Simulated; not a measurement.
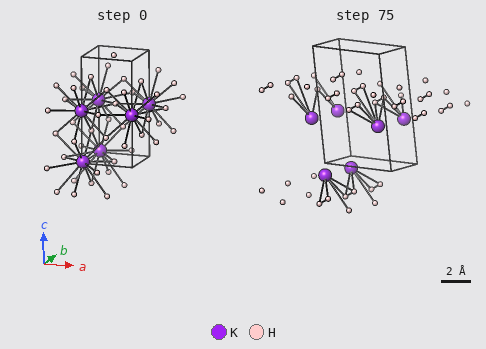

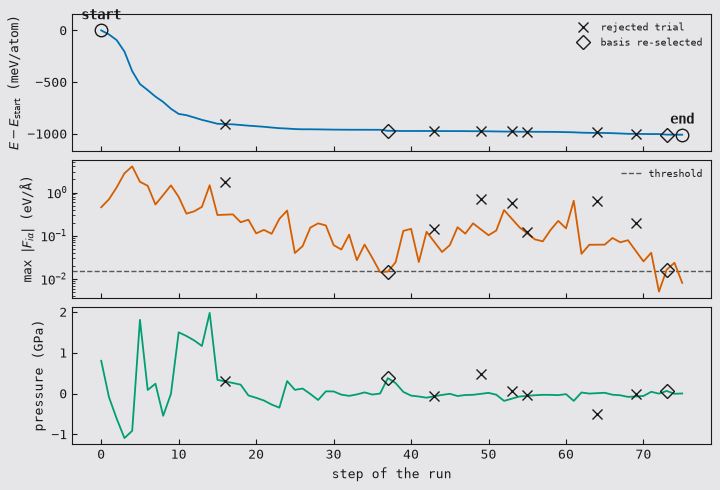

First and last geometry of a relaxation of a crystal of KH₃ (built on the Cu3Au (L1 type) (coarse preliminary run), with the history of the run. Style: ball-and-stick. Shown: the cell of the calculation, reduced to other axes, slightly off an axis. Lengths and directions refer to the drawn axes.

Theory: DFT PBE, scalar-relativistic, plane waves, PAW.

Input
```yaml
crystal:
  lattice:
    - [0.0315874873, 3.843669008, 0.0113824371]
    - [-0.0280904354, 0.0113824371, 3.7076306747]
    - [7.630545564, 0.0631749747, -0.0561808707]
  atoms:
    - { symbol: K, position: [0.0067498745, 0.0234603996, 0.0150647264] }
    - { symbol: K, position: [0.0030692016, -0.003663683, 0.492414769] }
    - { symbol: H, position: [0.5019307431, 0.5000756876, 0.5276120407] }
    - { symbol: H, position: [0.5378353495, 0.4864456197, -0.0125495815] }
    - { symbol: H, position: [0.0002628828, 0.478780444, 0.257926543] }
    - { symbol: H, position: [0.0405403006, 0.5119222055, 0.713892031] }
    - { symbol: H, position: [0.4625564601, 0.0071794654, 0.2518375522] }
    - { symbol: H, position: [0.4470551878, -0.0042001388, 0.7538019192] }
basis:
  ecutwfc: 420
kpoints:
  mp_grid: { grid: [6, 6, 4] }
hamiltonian:
  xc: pbe
scf:
  occupations: { method: gaussian, width: 0.1 }
output:
  forces: true
  stress: true
  eigenvalues: true
relax:
  adjacent_minimum: "off"
  f_tol: 0.015
  max_steps: 120
  cell: { stress_tol: 0.15 }
```

Command:
```bash
dft run input.yaml --threads 1 --pin off --max-ram 2560MiB --backend cpu --events-out ev --progress --plain --runs-dir out
```

### What do the curves and the structures tell?

The run was cut off at its time limit before the program reported convergence, but its last step already meets the force threshold: the largest component is 0.0081 eV/Å against 0.015 eV/Å. The pressure is within 0.01 GPa of its target. The largest move relative to the cell is that of H7, 3.49 Å along [2 2 1]. By element the largest moves are H 3.49 Å, K 2.79 Å. Cell: a 3.708 → 4.773 Å (+28.7 %), b 3.844 → 4.559 Å (+18.6 %), c 7.631 → 8.596 Å (+12.6 %), α 90.9° → 101.4°, β 90.9° → 98.5°, γ 90.3° → 79.6°. Volume +64.7 %. Among the contacts that change: K2–H8 2.646 → 7.021 Å, K1–H7 2.743 → 7.050 Å, K1–H5 2.761 → 5.970 Å, K2–H6 2.539 → 5.601 Å. Near contacts open, among them: K1–H4 (2.70 → 3.83 Å), K1–H5 (2.49 → 5.51 Å), K1–H5 (2.76 → 5.97 Å), K1–H7 (2.54 → 4.90 Å). Among the angles between lasting bonds that change: H4–K1–H4 95.8° → 102.9°, K1–H4–K1 95.8° → 102.9°. The space group (tolerance 0.01 Å) goes from P1 (No. 1) to P-1 (No. 2). Over 66 accepted moves (75 points after the start) the energy falls by 1008 meV per atom. The largest force component goes from 0.46 to 0.0081 eV/Å. The pressure goes from 0.80 to 0.00 GPa. The line search rejected the trial steps at points 16, 43, 49, 53, 55, 64, 69 of the run, counted from 0. At 2 points the geometry stayed and the basis and grid were re-selected for the new cell (energy shift of 9.6 meV per atom at most each time).

Run time: the PBE cell relaxation behind this (8 atoms in its input) was stopped at its time limit after 30 min of wall time on one thread of Arm Neoverse V1, with a peak memory of 0.57 GiB. The host was shared with other jobs. The program was a development build.
